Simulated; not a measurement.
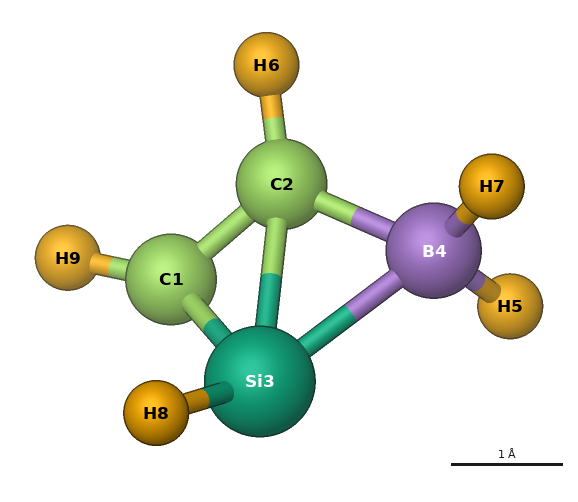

The computed structure is the end point of a PBE0-D4/def2-TZVP optimisation. No frequency run is at hand to confirm it as a minimum.

Give the bond lengths.

```csv
bond,length (Å)
C1–C2,1.361
C1–Si3,1.791
C1–H9,1.081
C2–Si3,2.059
C2–B4,1.628
C2–H6,1.093
Si3–B4,2.013
Si3–H8,1.505
B4–H5,1.200
B4–H7,1.200
```

Time and hardware: the PBE0-D4/def2-TZVP run behind this (9 atoms in its input) took 21 s (wall time) on 2 threads of Arm Neoverse V2. The host was shared, and the program was a development build.
